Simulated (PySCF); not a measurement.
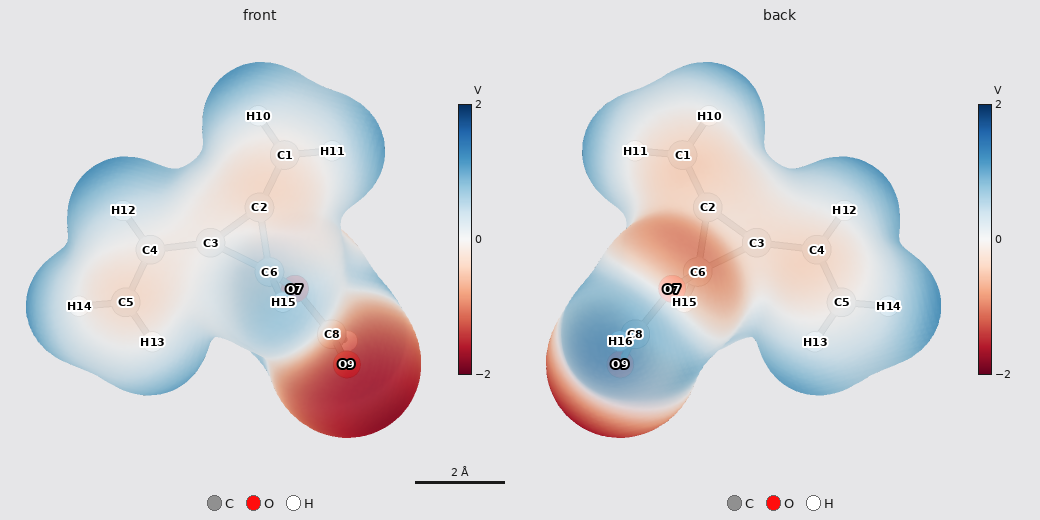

The picture shows: C7H7O2 (doublet). The electrostatic potential painted on the density surface at 0.002 e/bohr³, seen from the front and from behind; red is negative and blue positive.

Geometry: GFN2-xTB.

All numbers below come from UKS B3LYP, pcH-1 on C H O, non-relativistic, mean-field spin-orbit, GIAO in PySCF 2.14.0, density-fitted response routines.

```csv
atom,x (Å),y (Å),z (Å)
C,0.4907,2.5644,0.7772
C,0.1867,1.2876,0.5471
C,-0.7223,0.2587,0.3683
C,-2.0194,-0.2097,0.2340
C,-2.3195,-1.4911,-0.0884
C,0.7143,-0.0741,0.2448
O,1.2317,-0.3193,-1.0688
C,2.2670,-1.1215,-1.1806
O,2.8440,-1.6957,-0.3029
H,-0.2771,3.2888,0.9891
H,1.5107,2.9075,0.7638
H,-2.8149,0.5051,0.4080
H,-1.5422,-2.2155,-0.2605
H,-3.3370,-1.8231,-0.1865
H,1.2434,-0.6583,0.9933
H,2.5364,-1.1948,-2.2494
```

Describe the electrostatic potential map.

The most negative region (about −1.7 V) lies over O9, the most positive (about +1.1 V) over H10, H12, H14 and H16. O9 is a likely acceptor of a hydrogen bond.

The PySCF run behind this (16 atoms in its input) took 88 s (wall time) on one thread of Arm Neoverse V1, with a peak memory of 1.1 GiB. The host was shared with other jobs, which can slow a run.
